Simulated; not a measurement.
CH$_{4}$BClF$_{2}$: several calculations on one system

### Relaxation

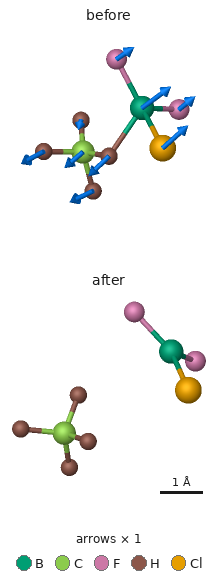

The structure of CH4BClF2 (started from a transition state, displaced along its imaginary mode) before (top) and after (bottom) a relaxation, at one scale. The blue arrows give the displacements, at their true length.

The picture is a ball-and-stick view, seen from a free direction.

These are results of RKS PBE0-D4/def2-TZVP, not measurements. Set-up: force threshold 0.005 eV/Å; at most 200 steps.

**Describe what moved and what it gained.**

The energy falls by 1.476 eV in 15 accepted moves (16 points after the start). Largest force component: 2.9 eV/Å at the start, 0.00057 eV/Å at the end. The line search rejected the trial step at point 6 of the run, counted from 0. The largest move after the best rigid fit is that of the B atom, 0.94 Å. Largest moves by element: B 0.94 Å, Cl 0.86 Å, H 0.76 Å, C 0.62 Å, F 0.55 Å. Near-neighbour distances that change, for instance: B–C 1.914 → 3.472 Å, B–H 1.425 → 2.978 Å, Cl–H 1.907 → 3.218 Å, B–Cl 1.894 → 1.741 Å. Bonds break, among them: B–H (1.43 → 2.98 Å). Among the angles between lasting bonds that change: H–C–H 131.9° → 110.4°, H–C–H 97.9° → 109.2°, F–B–Cl 115.1° → 120.4°. Cost: 46 s on 4 threads of Intel Xeon @ 2.70GHz, on a shared host.

### Relaxation

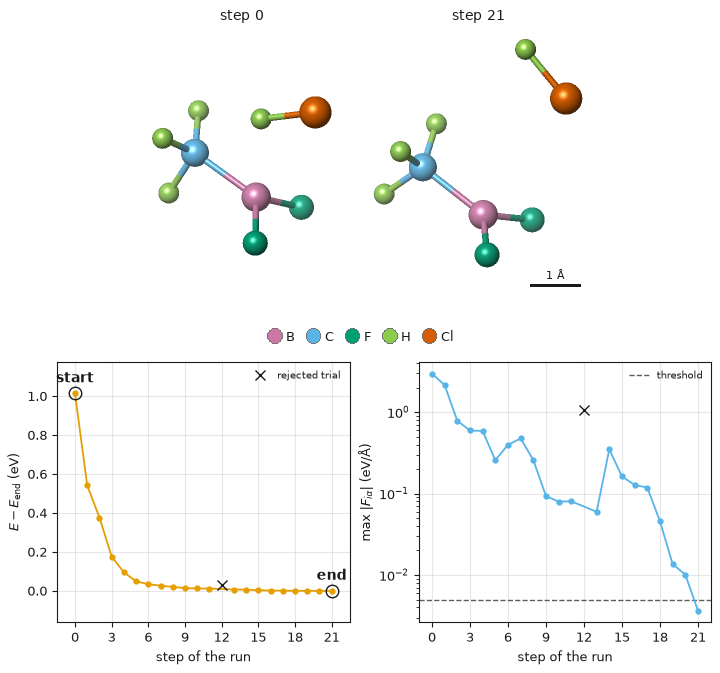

First and last geometry of a relaxation of CH₄BClF₂ (started from a transition state, displaced along its imaginary mode), with the history of the run. Style: ball-and-stick. Shown at a tilt.

Theory: RKS PBE0-D4/def2-TZVP.

Input file:
```yaml
crystal:
  periodic: [false, false, false]
  atoms:
    - {symbol: B, position_ang: [-0.568329, -0.515771, 0.207063]}
    - {symbol: C, position_ang: [-0.021218, 0.844687, -0.256908]}
    - {symbol: F, position_ang: [-1.113967, -1.371807, -0.688789]}
    - {symbol: F, position_ang: [-0.928669, -0.702337, 1.499207]}
    - {symbol: H, position_ang: [1.109109, -0.426910, 0.035959]}
    - {symbol: Cl, position_ang: [1.589427, -1.523595, 0.330864]}
    - {symbol: H, position_ang: [0.559059, 1.466930, 0.439231]}
    - {symbol: H, position_ang: [0.406917, 0.946317, -1.265061]}
    - {symbol: H, position_ang: [-1.032429, 1.282585, -0.301567]}
basis:
  gaussian: {orbitals: def2-TZVP}
hamiltonian: {xc: pbe0, dispersion: d4}
relax: {f_tol: 0.005, max_steps: 200}
```

Run as
```bash
dft run in.yaml --threads 4 --pin off --events-out ev --progress --plain --max-ram 9574MiB
```

> What do the curves and the structures tell?

It converged. The largest move after the best rigid fit is that of H5, 1.69 Å. Largest moves by element: H 1.69 Å, Cl 0.47 Å, B 0.45 Å, C 0.38 Å, F 0.29 Å. Some distances before and after: B1–H5 1.688 → 3.777 Å, B1–Cl6 2.385 → 3.297 Å, H5–Cl6 1.233 → 1.279 Å, B1–F3 1.354 → 1.323 Å. Bond angles that change, for instance: B1–C2–H9 92.1° → 108.9°, B1–C2–H7 119.8° → 111.9°. The energy falls by 1.014 eV in 20 accepted moves (21 points after the start). The largest force component goes from 3 to 0.0037 eV/Å. The line search rejected the trial step at point 12 of the run, counted from 0.

```json
{"step": "0", "E − E(0), eV": "0.0000", "largest force component, eV/Å": "2.9736", "note": ""}
{"step": "1", "E − E(0), eV": "-0.4732", "largest force component, eV/Å": "2.1472", "note": ""}
{"step": "2", "E − E(0), eV": "-0.6377", "largest force component, eV/Å": "0.7838", "note": ""}
{"step": "3", "E − E(0), eV": "-0.8382", "largest force component, eV/Å": "0.5950", "note": ""}
{"step": "4", "E − E(0), eV": "-0.9193", "largest force component, eV/Å": "0.5882", "note": ""}
{"step": "5", "E − E(0), eV": "-0.9656", "largest force component, eV/Å": "0.2570", "note": ""}
{"step": "6", "E − E(0), eV": "-0.9800", "largest force component, eV/Å": "0.3969", "note": ""}
{"step": "7", "E − E(0), eV": "-0.9881", "largest force component, eV/Å": "0.4748", "note": ""}
{"step": "8", "E − E(0), eV": "-0.9938", "largest force component, eV/Å": "0.2584", "note": ""}
{"step": "9", "E − E(0), eV": "-1.0003", "largest force component, eV/Å": "0.0933", "note": ""}
{"step": "10", "E − E(0), eV": "-1.0023", "largest force component, eV/Å": "0.0795", "note": ""}
{"step": "11", "E − E(0), eV": "-1.0025", "largest force component, eV/Å": "0.0804", "note": ""}
{"step": "12", "E − E(0), eV": "-0.9832", "largest force component, eV/Å": "1.0709", "note": "rejected"}
{"step": "13", "E − E(0), eV": "-1.0076", "largest force component, eV/Å": "0.0597", "note": ""}
{"step": "14", "E − E(0), eV": "-1.0080", "largest force component, eV/Å": "0.3500", "note": ""}
{"step": "15", "E − E(0), eV": "-1.0115", "largest force component, eV/Å": "0.1623", "note": ""}
{"step": "16", "E − E(0), eV": "-1.0128", "largest force component, eV/Å": "0.1277", "note": ""}
{"step": "17", "E − E(0), eV": "-1.0133", "largest force component, eV/Å": "0.1185", "note": ""}
{"step": "18", "E − E(0), eV": "-1.0143", "largest force component, eV/Å": "0.0457", "note": ""}
{"step": "19", "E − E(0), eV": "-1.0144", "largest force component, eV/Å": "0.0137", "note": ""}
{"step": "20", "E − E(0), eV": "-1.0145", "largest force component, eV/Å": "0.0101", "note": ""}
{"step": "21", "E − E(0), eV": "-1.0145", "largest force component, eV/Å": "0.0037", "note": ""}
```

### Reaction

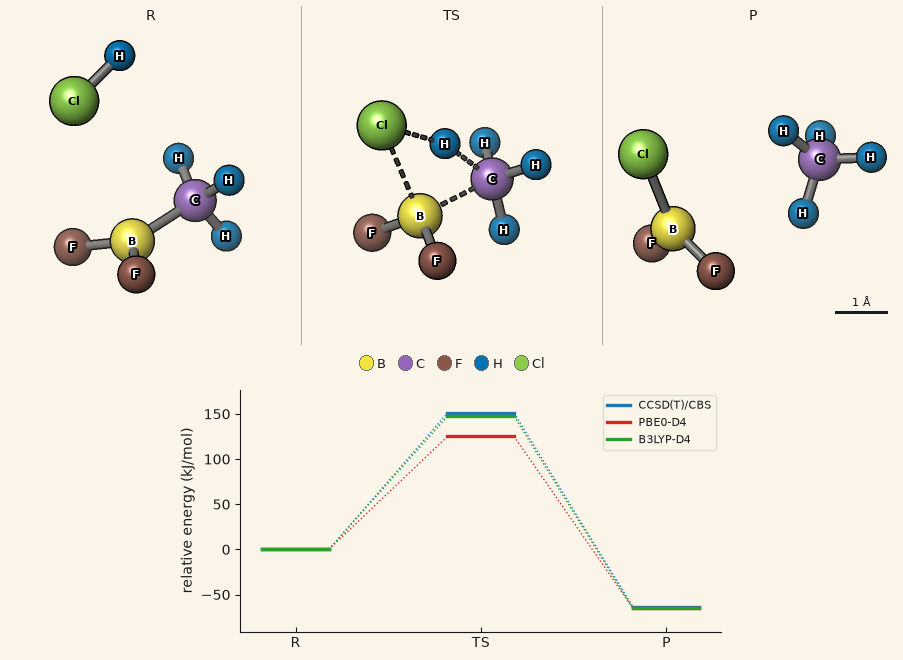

A reaction step of CH$_{4}$BClF$_{2}$, with its energy diagram. A ball-and-stick model, seen at a tilt. Dashed sticks mark bonds that form or break.

Stationary points at PBE0-D4/def2-TZVP, single-point energies with CCSD(T)/CBS, PBE0-D4, B3LYP-D4 (def2-TZVPP where no basis is named). The energies are electronic, without zero-point or thermal terms, and both ends are the relaxed geometries reached downhill from the saddle, with any fragments still in contact. CCSD(T)/CBS stands for a frozen-core estimate: MP2 correlation extrapolated from def2-TZVPP and def2-QZVPP, CCSD(T) minus MP2 from the smaller set.

Describe the step and its energetics.

Answer. Counted by bonded pieces, R holds CH₃BF₂ + HCl and P holds BClF₂ + CH₄. From R over the saddle to P, bonds form: B–Cl (3.30 → 2.14 → 1.74 Å), C–H (3.63 → 1.39 → 1.09 Å). Bonds break: B–C (1.56 → 1.72 → 3.47 Å), Cl–H (1.28 → 1.57 → 3.22 Å). The saddle has one imaginary mode, 1027i cm⁻¹. The end R keeps a soft imaginary mode of 57i cm⁻¹, so it isn't quite a minimum. The end P keeps a soft imaginary mode of 55i cm⁻¹, so it isn't quite a minimum. With CCSD(T)/CBS the barrier is 150.9 kJ/mol from R and 214.1 kJ/mol from P, and P lies 63.2 kJ/mol below R.

```csv
level,barrier from R (kJ/mol),barrier from P (kJ/mol),P less R (kJ/mol)
CCSD(T)/CBS,150.9,214.1,−63.2
PBE0-D4,125.0,189.6,−64.5
B3LYP-D4,147.2,212.2,−65.0
```

Against CCSD(T)/CBS, B3LYP-D4 comes closest on the barrier from R (−3.7 kJ/mol) and PBE0-D4 misses most (−25.8 kJ/mol).

Limits of the set-up: the start holds two separate molecules, 3.3 Å apart at their closest, whose relative position is a soft coordinate.
